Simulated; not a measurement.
## Geometry relaxation of C3Si

- system: C3Si
- method: RHF-CCSD(T), frozen core/cc-pV(T+d)Z

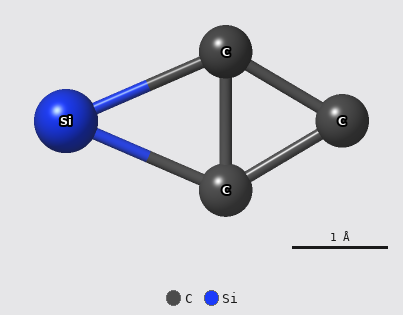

The input geometry (ball-and-stick view, seen on its broad side).

**Results in brief**

| quantity | value |
| --- | --- |
| outcome | converged |
| total energy | −10963.8486 eV |
| mean-field energy | −10948.5121 eV |
| CCSD correlation | −14.3703 eV |
| (T) correction | −0.9662 eV |
| T1 diagnostic | 0.016 |
| SCF solution under orbital rotations | stable within restricted orbitals |
| largest force (length of the vector) at the end | 0.001 eV/Å |
| hardware | 4 threads of Intel Xeon @ 2.70GHz, 189 GiB of memory available, shared host |
| wall time | 2.5 min (CPU time 9 min) |
| peak memory | 1.2 GiB |

**Input file**
```yaml
crystal:
  periodic: [false, false, false]
  atoms:
    - { symbol: C, position_ang: [-1.61395677, 0.03707251, -0.65584378] }
    - { symbol: C, position_ang: [-0.50113807, -0.72002019, -0.17588797] }
    - { symbol: C, position_ang: [-0.45283454, 0.74176612, -0.21181448] }
    - { symbol: Si, position_ang: [1.07925939, -0.02503844, 0.43852623] }
basis:
  gaussian: { orbitals: "cc-pV(T+d)Z.json" }
correlation:
  method: ccsd_t
relax:
  f_tol: 0.002
  max_steps: 40
```

Launch command:
```bash
dft run input.yaml --threads 4 --pin off --max-ram 10240MiB --backend cpu --events-out ev --progress --plain --runs-dir out
```

**The program's output**
```
The last accepted step is kept in [file] (removed where the run ends without a failure and the disk answers)
Engine: dft, x86_64-unknown-linux-gnu
Functional definition: HF
  exchange = exact_x
  correlation = 0
898 factors; integrals over basis functions are off by at most 2.3e-4 eV
mean field evaluation 1: about -10946.4009 eV, gradient 2.5e1 eV
mean field evaluation 2: about -10946.4019 eV, gradient 2.5e1 eV
mean field evaluation 4: about -10948.5168 eV, gradient 3.3e0 eV
mean field evaluation 8: about -10948.5703 eV, gradient 7.8e-4 eV
mean field evaluation 16: about -10948.5687 eV, gradient 2.8e-1 eV
mean field evaluation 32: about -10941.9680 eV, gradient 1.2e-1 eV
mean field -10948.57031018 eV, -402.3525376917 hartree, gradient 1.5e-6 eV, S^2 0.000000; 1 other end points of the search recorded, 0 dependent functions left out; unrestricted orbitals would lower it
8 core orbitals not correlated: weight in the atoms' cores, before any rotation towards them, 1.000 or more for the frozen orbitals, at most 0.000 for the correlated occupied ones
reference -10948.57031018 eV, -402.3525376917 hartree; 8, 8 occupied and 113, 113 virtual orbitals, 898 factors
second order -13.91969471 eV of doubles, -0.00000000 eV of singles
cycle   1  -13.68782245 eV  change    2.3e-1 eV  update   1.1e-1
cycle   2  -14.22350883 eV  change   -5.4e-1 eV  update   3.7e-2
cycle   3  -14.32239321 eV  change   -9.9e-2 eV  update   1.8e-2
cycle   4  -14.31419244 eV  change    8.2e-3 eV  update   4.7e-3
cycle   5  -14.31656848 eV  change   -2.4e-3 eV  update   2.3e-3
cycle   6  -14.31719714 eV  change   -6.3e-4 eV  update   7.1e-4
cycle   7  -14.31679274 eV  change    4.0e-4 eV  update   2.7e-4
cycle   8  -14.31678542 eV  change    7.3e-6 eV  update   1.1e-4
cycle   9  -14.31682516 eV  change   -4.0e-5 eV  update   4.0e-5
cycle  10  -14.31680659 eV  change    1.9e-5 eV  update   1.6e-5
cycle  11  -14.31680274 eV  change    3.9e-6 eV  update   7.0e-6
cycle  12  -14.31680623 eV  change   -3.5e-6 eV  update   2.6e-6
perturbative correction -0.94257248 eV, -0.0346388997 hartree
the calculation of the forces begins
relax step   1: F+E_penalty+E_count = -10963.82968889 eV  Δ(F+E_penalty+E_count) = +0.000e0 eV  max|allowed force component| = 9.793e-1 eV/Å  Δτ_max = 0.0000 Å  (104 SCF iters, accepted)
these checks for a lower state are left out or cut short: starts, cluster_reference, orbital_swaps, neighbouring_geometries, increment
898 factors; integrals over basis functions are off by at most 2.3e-4 eV
mean field evaluation 64: about -10948.5502 eV, gradient 1.7e-6 eV
mean field -10948.55022847 eV, -402.3517997024 hartree, gradient 2.8e-6 eV, S^2 0.000000; 0 other end points of the search recorded, 0 dependent functions left out; unrestricted orbitals would lower it
8 core orbitals not correlated: weight in the atoms' cores, before any rotation towards them, 1.000 or more for the frozen orbitals, at most 0.000 for the correlated occupied ones
reference -10948.55022847 eV, -402.3517997024 hartree; 8, 8 occupied and 113, 113 virtual orbitals, 898 factors
second order -13.95309796 eV of doubles, -0.00000000 eV of singles
cycle   1  -13.70150001 eV  change    2.5e-1 eV  update   1.1e-1
cycle   2  -14.24415832 eV  change   -5.4e-1 eV  update   3.8e-2
cycle   3  -14.34493968 eV  change   -1.0e-1 eV  update   1.8e-2
cycle   4  -14.33682218 eV  change    8.1e-3 eV  update   4.7e-3
cycle   5  -14.33926875 eV  change   -2.4e-3 eV  update   2.3e-3
cycle   6  -14.33987244 eV  change   -6.0e-4 eV  update   7.1e-4
cycle   7  -14.33946670 eV  change    4.1e-4 eV  update   2.7e-4
cycle   8  -14.33946172 eV  change    5.0e-6 eV  update   1.1e-4
cycle   9  -14.33950080 eV  change   -3.9e-5 eV  update   4.0e-5
cycle  10  -14.33948145 eV  change    1.9e-5 eV  update   1.6e-5
cycle  11  -14.33947762 eV  change    3.8e-6 eV  update   7.1e-6
cycle  12  -14.33948125 eV  change   -3.6e-6 eV  update   2.6e-6
perturbative correction -0.95250569 eV, -0.0350039385 hartree
the calculation of the forces begins
relax step   2: F+E_penalty+E_count = -10963.84221541 eV  Δ(F+E_penalty+E_count) = -1.253e-2 eV  max|allowed force component| = 5.691e-1 eV/Å  Δτ_max = 0.0061 Å  (39 SCF iters, accepted)
these checks for a lower state are left out or cut short: starts, cluster_reference, orbital_swaps, neighbouring_geometries, increment
898 factors; integrals over basis functions are off by at most 2.4e-4 eV
mean field -10948.51497410 eV, -402.3505041281 hartree, gradient 2.9e-6 eV, S^2 0.000000; 0 other end points of the search recorded, 0 dependent functions left out; unrestricted orbitals would lower it
8 core orbitals not correlated: weight in the atoms' cores, before any rotation towards them, 1.000 or more for the frozen orbitals, at most 0.000 for the correlated occupied ones
reference -10948.51497410 eV, -402.3505041281 hartree; 8, 8 occupied and 113, 113 virtual orbitals, 898 factors
second order -13.99745573 eV of doubles, -0.00000000 eV of singles
cycle   1  -13.71804168 eV  change    2.8e-1 eV  update   1.1e-1
cycle   2  -14.27018947 eV  change   -5.5e-1 eV  update   3.8e-2
cycle   3  -14.37351851 eV  change   -1.0e-1 eV  update   1.8e-2
cycle   4  -14.36554973 eV  change    8.0e-3 eV  update   4.8e-3
cycle   5  -14.36805819 eV  change   -2.5e-3 eV  update   2.3e-3
cycle   6  -14.36864080 eV  change   -5.8e-4 eV  update   7.2e-4
cycle   7  -14.36823421 eV  change    4.1e-4 eV  update   2.8e-4
cycle   8  -14.36823186 eV  change    2.4e-6 eV  update   1.1e-4
cycle   9  -14.36826999 eV  change   -3.8e-5 eV  update   4.0e-5
cycle  10  -14.36824938 eV  change    2.1e-5 eV  update   1.7e-5
cycle  11  -14.36824558 eV  change    3.8e-6 eV  update   7.3e-6
cycle  12  -14.36824901 eV  change   -3.4e-6 eV  update   2.6e-6
perturbative correction -0.96527292 eV, -0.0354731255 hartree
the calculation of the forces begins
relax step   3: F+E_penalty+E_count = -10963.84849603 eV  Δ(F+E_penalty+E_count) = -6.281e-3 eV  max|allowed force component| = 4.710e-2 eV/Å  Δτ_max = 0.0096 Å  (37 SCF iters, accepted)
these checks for a lower state are left out or cut short: starts, cluster_reference, orbital_swaps, neighbouring_geometries, increment
898 factors; integrals over basis functions are off by at most 2.4e-4 eV
mean field -10948.50925044 eV, -402.3502937874 hartree, gradient 4.8e-7 eV, S^2 0.000000; 0 other end points of the search recorded, 0 dependent functions left out
8 core orbitals not correlated: weight in the atoms' cores, before any rotation towards them, 1.000 or more for the frozen orbitals, at most 0.000 for the correlated occupied ones
reference -10948.50925044 eV, -402.3502937874 hartree; 8, 8 occupied and 113, 113 virtual orbitals, 898 factors
second order -14.00499666 eV of doubles, -0.00000000 eV of singles
cycle   1  -13.71952482 eV  change    2.9e-1 eV  update   1.1e-1
cycle   2  -14.27342593 eV  change   -5.5e-1 eV  update   3.9e-2
cycle   3  -14.37723775 eV  change   -1.0e-1 eV  update   1.8e-2
cycle   4  -14.36934640 eV  change    7.9e-3 eV  update   4.8e-3
cycle   5  -14.37183996 eV  change   -2.5e-3 eV  update   2.3e-3
cycle   6  -14.37242465 eV  change   -5.8e-4 eV  update   7.2e-4
cycle   7  -14.37202040 eV  change    4.0e-4 eV  update   2.8e-4
cycle   8  -14.37201833 eV  change    2.1e-6 eV  update   1.1e-4
cycle   9  -14.37205569 eV  change   -3.7e-5 eV  update   4.0e-5
cycle  10  -14.37203529 eV  change    2.0e-5 eV  update   1.7e-5
cycle  11  -14.37203125 eV  change    4.0e-6 eV  update   7.3e-6
cycle  12  -14.37203477 eV  change   -3.5e-6 eV  update   2.6e-6
perturbative correction -0.96695179 eV, -0.0355348228 hartree
the calculation of the forces begins
relax step   4: F+E_penalty+E_count = -10963.84823699 eV  Δ(F+E_penalty+E_count) = +2.590e-4 eV  max|allowed force component| = 1.001e-1 eV/Å  Δτ_max = 0.0036 Å  (40 SCF iters, rejected (line search))
these checks for a lower state are left out or cut short: starts, cluster_reference, orbital_swaps, neighbouring_geometries, increment
898 factors; integrals over basis functions are off by at most 2.4e-4 eV
mean field -10948.51208993 eV, -402.3503981370 hartree, gradient 2.8e-6 eV, S^2 0.000000; 0 other end points of the search recorded, 0 dependent functions left out
8 core orbitals not correlated: weight in the atoms' cores, before any rotation towards them, 1.000 or more for the frozen orbitals, at most 0.000 for the correlated occupied ones
reference -10948.51208993 eV, -402.3503981370 hartree; 8, 8 occupied and 113, 113 virtual orbitals, 898 factors
second order -14.00109304 eV of doubles, -0.00000000 eV of singles
cycle   1  -13.71903253 eV  change    2.8e-1 eV  update   1.1e-1
cycle   2  -14.27198747 eV  change   -5.5e-1 eV  update   3.8e-2
cycle   3  -14.37553705 eV  change   -1.0e-1 eV  update   1.8e-2
cycle   4  -14.36759016 eV  change    7.9e-3 eV  update   4.8e-3
cycle   5  -14.37009496 eV  change   -2.5e-3 eV  update   2.3e-3
cycle   6  -14.37067903 eV  change   -5.8e-4 eV  update   7.2e-4
cycle   7  -14.37027230 eV  change    4.1e-4 eV  update   2.8e-4
cycle   8  -14.37026980 eV  change    2.5e-6 eV  update   1.1e-4
cycle   9  -14.37030784 eV  change   -3.8e-5 eV  update   4.0e-5
cycle  10  -14.37028736 eV  change    2.0e-5 eV  update   1.7e-5
cycle  11  -14.37028326 eV  change    4.1e-6 eV  update   7.3e-6
cycle  12  -14.37028686 eV  change   -3.6e-6 eV  update   2.6e-6
perturbative correction -0.96619331 eV, -0.0355069494 hartree
the calculation of the forces begins
mean field evaluation 96: about -10948.5121 eV, gradient 2.8e-6 eV
relax step   5: F+E_penalty+E_count = -10963.84857011 eV  Δ(F+E_penalty+E_count) = -7.408e-5 eV  max|allowed force component| = 7.675e-4 eV/Å  Δτ_max = 0.0013 Å  (39 SCF iters, accepted)
898 factors; integrals over basis functions are off by at most 2.4e-4 eV
mean field evaluation 128: about -10941.9110 eV, gradient 2.0e-1 eV
mean field -10948.51208993 eV, -402.3503981370 hartree, gradient 2.8e-6 eV, S^2 0.000000; 2 other end points of the search recorded, 0 dependent functions left out; unrestricted orbitals would lower it
mean field evaluation 160: about -10948.5110 eV, gradient 2.0e-2 eV
8 core orbitals not correlated: weight in the atoms' cores, before any rotation towards them, 1.000 or more for the frozen orbitals, at most 0.000 for the correlated occupied ones
reference -10948.51208993 eV, -402.3503981370 hartree; 8, 8 occupied and 113, 113 virtual orbitals, 898 factors
second order -14.00109304 eV of doubles, -0.00000000 eV of singles
cycle   1  -13.71903253 eV  change    2.8e-1 eV  update   1.1e-1
cycle   2  -14.27198747 eV  change   -5.5e-1 eV  update   3.8e-2
cycle   3  -14.37553705 eV  change   -1.0e-1 eV  update   1.8e-2
cycle   4  -14.36759015 eV  change    7.9e-3 eV  update   4.8e-3
cycle   5  -14.37009498 eV  change   -2.5e-3 eV  update   2.3e-3
cycle   6  -14.37067903 eV  change   -5.8e-4 eV  update   7.2e-4
cycle   7  -14.37027228 eV  change    4.1e-4 eV  update   2.8e-4
cycle   8  -14.37026979 eV  change    2.5e-6 eV  update   1.1e-4
cycle   9  -14.37030784 eV  change   -3.8e-5 eV  update   4.0e-5
cycle  10  -14.37028736 eV  change    2.0e-5 eV  update   1.7e-5
cycle  11  -14.37028328 eV  change    4.1e-6 eV  update   7.3e-6
cycle  12  -14.37028690 eV  change   -3.6e-6 eV  update   2.6e-6
```

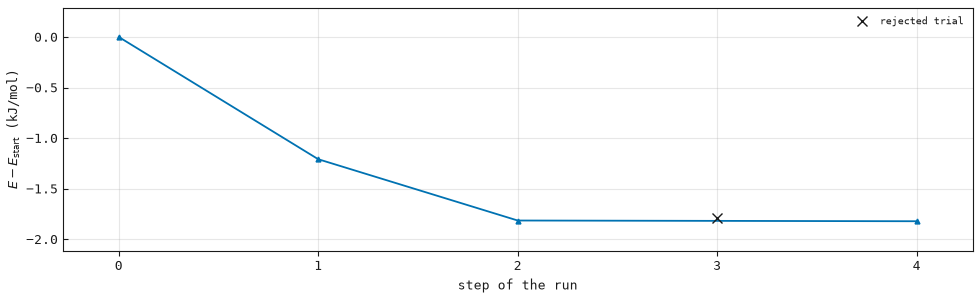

Progress of the relaxation, step by step (the first geometry is step 0 here and step 1 in the log).

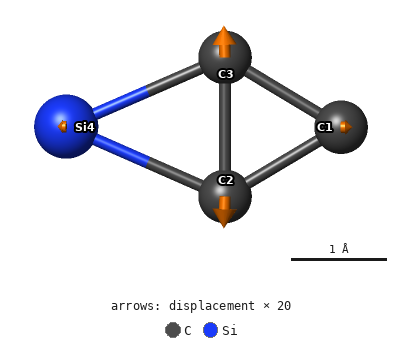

The starting structure with the displacements as orange arrows, magnified 20 times (ball-and-stick view, seen on its broad side). The two geometries are laid on each other by the best rigid fit. The energy falls by 1.82 kJ/mol in 4 geometry steps. Largest force component: 0.98 eV/Å at the start, 0.00077 eV/Å at the end. The line search rejected the trial step at point 3 (counted from 0) and went back. The largest moves after the best rigid fit, 0.017 Å, are those of C2 and C3. Largest moves by element: C 0.017 Å, Si 0.005 Å. Among the contacts that change: C2–C3 1.463 → 1.497 Å, C1–C2 1.429 → 1.443 Å, C2–Si4 1.833 → 1.843 Å. (Atoms are counted from 1 in the order of the input.)

```
perturbative correction -0.96619333 eV, -0.0355069499 hartree
the calculation of the forces begins
Total energy: -10963.84857016 eV, -402.9140033900 hartree
Atom 0 at    -1.619465     0.037209    -0.658086 Å, force    -0.000257     0.000020    -0.000106 eV/Å
Atom 1 at    -0.501071    -0.736876    -0.175218 Å, force    -0.000258    -0.000115    -0.000099 eV/Å
Atom 2 at    -0.451649     0.758574    -0.211969 Å, force    -0.000253     0.000104    -0.000105 eV/Å
Atom 3 at     1.083515    -0.025127     0.440253 Å, force     0.000768    -0.000009     0.000311 eV/Å
Dipole moment:     0.765247    -0.017650     0.310953 e Å
```

**Trajectory as extended XYZ (Å, eV, eV/Å), 5 frames, from step=1 to step=5**
```
4
Properties=species:S:1:pos:R:3:forces:R:3 step=1 energy=-10963.82969
C    -1.6140    0.0371   -0.6558   -0.6808   0.0158  -0.2767
C    -0.5011   -0.7200   -0.1759    0.1912  -0.9793   0.1147
C    -0.4528    0.7418   -0.2118    0.2556   0.9688   0.0668
Si    1.0793   -0.0250    0.4385    0.2341  -0.0053   0.0951
4
Properties=species:S:1:pos:R:3:forces:R:3 step=2 energy=-10963.84222
C    -1.6182    0.0372   -0.6576   -0.2823   0.0066  -0.1147
C    -0.5004   -0.7261   -0.1754    0.0533  -0.5691   0.0432
C    -0.4517    0.7478   -0.2116    0.0909   0.5656   0.0154
Si    1.0816   -0.0251    0.4395    0.1381  -0.0031   0.0561
4
Properties=species:S:1:pos:R:3:forces:R:3 step=3 energy=-10963.84850
C    -1.6203    0.0372   -0.6584    0.0262  -0.0006   0.0106
C    -0.5007   -0.7357   -0.1751   -0.0192  -0.0464  -0.0060
C    -0.4514    0.7573   -0.2118   -0.0161   0.0471  -0.0083
Si    1.0837   -0.0251    0.4403    0.0091  -0.0002   0.0037
4
Properties=species:S:1:pos:R:3:forces:R:3 step=4 energy=-10963.84824 accepted=F
C    -1.6170    0.0372   -0.6570   -0.1001   0.0024  -0.0408
C    -0.5017   -0.7391   -0.1754    0.0403   0.0645   0.0140
C    -0.4521    0.7608   -0.2123    0.0357  -0.0662   0.0171
Si    1.0821   -0.0251    0.4397    0.0241  -0.0007   0.0097
4
Properties=species:S:1:pos:R:3:forces:R:3 step=5 energy=-10963.84857
C    -1.6195    0.0372   -0.6581   -0.0003   0.0000  -0.0001
C    -0.5011   -0.7369   -0.1752   -0.0003  -0.0001  -0.0001
C    -0.4516    0.7586   -0.2120   -0.0003   0.0001  -0.0001
Si    1.0835   -0.0251    0.4403    0.0008   0.0000   0.0003
```
